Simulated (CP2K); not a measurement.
# HF/3-21G run of BH3 (borane)

What is the vertical electron affinity of BH3 (borane) at HF/3-21G? 

The calculation is run with CP2K 2026.2.

2 further runs of the same task are left out: 2 set aside as unsound or not needed.

## (1) Starting point

BH3: 4 atoms, total charge 0, spin state singlet. SMILES: `B`. The coordinates come from a PBE0-D4/def2-TZVP relaxation.

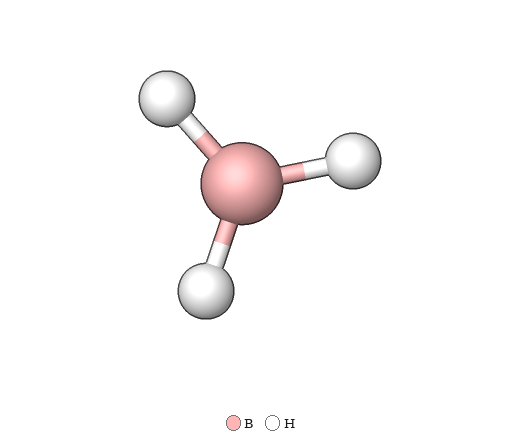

The structure, seen from a chosen angle (boron pink, hydrogen white).

## (2) A single-point energy at HF/3-21G

Contents of run.inp:

```
&force_eval
  method Quickstep
  &dft
    basis_set_file_name ./3_21g.basis
    potential_file_name POTENTIAL
    # Quickstep
    &qs
      method GAPW
      eps_default 1.0E-10
    &end
    &mgrid
      cutoff 280
      rel_cutoff 50
      ngrids 4
    &end
    &poisson
      periodic NONE
      poisson_solver WAVELET
    &end
    # self-consistent field
    &scf
      scf_guess ATOMIC
      eps_scf 1.0E-07
      max_scf 100
      added_mos 10
      &diagonalization
        algorithm STANDARD
      &end
      &mixing
        method DIRECT_P_MIXING
        alpha 0.4
      &end
    &end
    # functional
    &xc
      &xc_functional NONE
      &end
      # exact exchange
      &hf
        fraction 1
        &screening
          eps_schwarz 1.0E-10
        &end
        &memory
          max_memory 1050
        &end
      &end
    &end
    &print
      &moments
        periodic F
        reference COM
        max_moment 1
      &end
      &mo ON
        energies T
        occupation_numbers T
        ndigits 6
        &each
          qs_scf 0
        &end
        add_last NUMERIC
      &end
      &lowdin ON
      &end
      &hirshfeld OFF
      &end
    &end
  &end
  &subsys
    # vacuum box
    &cell
      abc 11.9 11.9 11.9
      periodic NONE
    &end
    &coord
      B      0.013900    -0.015100    -0.005100
      H      0.982200     0.381700     0.568800
      H     -0.276200    -1.171800     0.043000
      H     -0.664400     0.744900    -0.626900
    &end
    &topology
      &center_coordinates
      &end
    &end
    &kind B
      basis_set 3-21G
      potential ALL
      lebedev_grid 194
      radial_grid 100
    &end
    &kind H
      basis_set 3-21G
      potential ALL
      lebedev_grid 194
      radial_grid 100
    &end
  &end
&end

&global
  project_name run
  run_type ENERGY
  print_level MEDIUM
&end
```

Command:

```console
OMP_NUM_THREADS=1 cp2k.psmp -i run.inp -o run.out
```

What it wrote:

```text
CP2K| version string:                                       CP2K version 2026.2
[...]
 GLOBAL| Method name                                                        CP2K
[...]
 GLOBAL| Run type                                                         ENERGY
[...]
 DFT| Spin restricted Kohn-Sham (RKS) calculation                            RKS
 DFT| Multiplicity                                                             1
[...]
 DFT| Charge                                                                   0
[...]
 QS| Method:                                                                GAPW
[...]
 QS| Density cutoff [a.u.]:                                                140.0
[...]
 QS| Relative density cutoff [a.u.]:                                        25.0
[...]
                             - Atoms:                                          4
[...]
                             - Spherical basis functions:                     15
[...]
 Number of electrons:                                                          8
[...]
     1 P_Mix/Diag. 0.40E+00    0.9     0.80045973       -26.1244416703 -2.61E+01
[...]
    14 DIIS/Diag.  0.60E-08    0.6     0.00000001       -26.2377177884 -1.07E-14
  *** SCF run converged in    14 steps ***
[...]
  Overlap energy of the core charge distribution:               0.00001566626665
  Self energy of the core charge distribution:                -20.48375968541510
  Core Hamiltonian energy:                                     -4.93649128381124
  Hartree energy:                                              10.18890380128303
  Exchange-correlation energy:                                  0.00000000000000
  Hartree-Fock Exchange energy:                                -4.88909341030701
[...]
                     Mulliken Population Analysis
 #  Atom  Element  Kind  Atomic population                           Net charge
       1     B        1          4.868962                              0.131038
       2     H        2          1.043680                             -0.043680
       3     H        2          1.043678                             -0.043678
       4     H        2          1.043680                             -0.043680
 # Total charge                              8.000000                  0.000000
[...]
  Dipole moment [Debye]
    X=  0.9049816E-04 Y= -0.5041425E-04 Z= -0.2030261E-03  Total=      0.0002279
 ENERGY| Total FORCE_EVAL ( QS ) energy [hartree]            -26.237717788413498
[...]
```

Wall time 9.3 s (1 thread of Arm Neoverse V1, shared host); peak memory 0.7 GiB.

## (3) The doublet anion at the same level

Contents of gas.inp:

```
&global
    project gas
    run_type ENERGY
    print_level MEDIUM
&end

&force_eval
    method QUICKSTEP
    &dft
        basis_set_file_name ./3_21g.basis
        potential_file_name POTENTIAL
        charge -1
        multiplicity 2
        spin_polarized T
        &qs
            method GAPW
            eps_default 1.0E-10
        &end
        &mgrid
            cutoff 280
            rel_cutoff 50
            ngrids 4
        &end
        &poisson
            periodic NONE
            poisson_solver WAVELET
        &end
        &scf
            scf_guess ATOMIC
            eps_scf 1.0E-07
            max_scf 80
            added_mos 5
            &diagonalization
                algorithm STANDARD
            &end
            &mixing
                method DIRECT_P_MIXING
                alpha 0.4
            &end
        &end
        &xc
            &xc_functional NONE
            &end
            &hf
                fraction 1
                &screening
                    eps_schwarz 1.0E-10
                &end
                &memory
                    max_memory 1050
                &end
            &end
        &end
        &print
            &moments
                periodic F
                reference COM
                max_moment 1
            &end
            &mo ON
                energies T
                occupation_numbers T
                ndigits 6
                &each
                    qs_scf 0
                &end
                add_last NUMERIC
            &end
            &lowdin ON
            &end
            &hirshfeld OFF
            &end
            &mo_molden ON
                ndigits 8
            &end
        &end
    &end
    &subsys
        &cell
            abc 11.9 11.9 11.9
            periodic NONE
        &end
        &coord
            B      0.013900    -0.015100    -0.005100
            H      0.982200     0.381700     0.568800
            H     -0.276200    -1.171800     0.043000
            H     -0.664400     0.744900    -0.626900
        &end
        &topology
            &center_coordinates
            &end
        &end
        &kind B
            basis_set 3-21G
            potential ALL
            lebedev_grid 194
            radial_grid 100
        &end
        &kind H
            basis_set 3-21G
            potential ALL
            lebedev_grid 194
            radial_grid 100
        &end
    &end
&end
```

Command:

```console
OMP_NUM_THREADS=1 cp2k.psmp gas.inp > gas.out
```

What it wrote:

```text
CP2K| version string:                                       CP2K version 2026.2
[...]
 GLOBAL| Method name                                                        CP2K
[...]
 GLOBAL| Run type                                                         ENERGY
[...]
 DFT| Spin unrestricted (spin-polarized) Kohn-Sham calculation               UKS
 DFT| Multiplicity                                                             2
[...]
 DFT| Charge                                                                  -1
[...]
 QS| Method:                                                                GAPW
[...]
 QS| Density cutoff [a.u.]:                                                140.0
[...]
 QS| Relative density cutoff [a.u.]:                                        25.0
[...]
                             - Atoms:                                          4
[...]
                             - Spherical basis functions:                     15
[...]
 Number of electrons:                                                          5
[...]
     1 P_Mix/Diag. 0.40E+00    0.9     0.55082052       -28.3608133980 -2.84E+01
[...]
    16 DIIS/Diag.  0.54E-07    0.7     0.00000009       -26.1851665346 -2.03E-13
  *** SCF run converged in    16 steps ***
[...]
  Overlap energy of the core charge distribution:               0.00001566626665
  Self energy of the core charge distribution:                -20.48375968541510
  Core Hamiltonian energy:                                     -4.69539994466813
  Hartree energy:                                              10.25071605961293
  Exchange-correlation energy:                                  0.00000000000000
  Hartree-Fock Exchange energy:                                -5.12626498147270
[...]
  Ideal and single determinant S**2 :                    0.750000       0.762842
[...]
                     Mulliken Population Analysis
 #  Atom  Element  Kind  Atomic population (alpha,beta) Net charge  Spin moment
       1     B        1         3.460645     2.050749    -0.511394     1.409897
       2     H        2         0.513119     0.649752    -0.162872    -0.136633
       3     H        2         0.513120     0.649752    -0.162871    -0.136632
       4     H        2         0.513116     0.649747    -0.162863    -0.136632
 # Total charge and spin        5.000000     4.000000    -1.000000     1.000000
[...]
  Dipole moment [Debye]
    X= -0.1223972E-03 Y=  0.2439019E-04 Z=  0.6872693E-04  Total=      0.0001425
 ENERGY| Total FORCE_EVAL ( QS ) energy [hartree]            -26.185166534618062
[...]
```

Run time: 13 s. Hardware: 1 thread of Arm Neoverse V1, shared host; peak memory 0.74 GiB.

## (4) Results

At HF/3-21G:

| quantity | value |
| --- | --- |
| singlet BH3: total energy | -26.23772 Eh |
| singlet BH3: dipole moment | 0.00 D |
| singlet BH3: HOMO energy | -13.57 eV |
| singlet BH3: LUMO energy | 2.09 eV |
| singlet BH3: HOMO–LUMO gap | 15.66 eV |
| doublet anion: total energy | -26.18517 Eh |
| doublet anion: HOMO energy (highest over α and β) | 0.71 eV |
| doublet anion: LUMO energy (lowest over α and β) | 11.59 eV |
| doublet anion: ⟨S²⟩ | 0.763 |
| vertical electron affinity (to the doublet anion) | -1.430 eV |

What this shows: The anion lies 1.43 eV (138 kJ/mol) above the neutral: the electron isn't bound at this level, and such a value depends on the basis. Without diffuse functions anions come out too high. Hartree–Fock misses the correlation that binds many anions. The HOMO (doublet anion) lies at positive energy, 0.71 eV: the electron is unbound at this level or held by a compact basis; values depend on the basis.
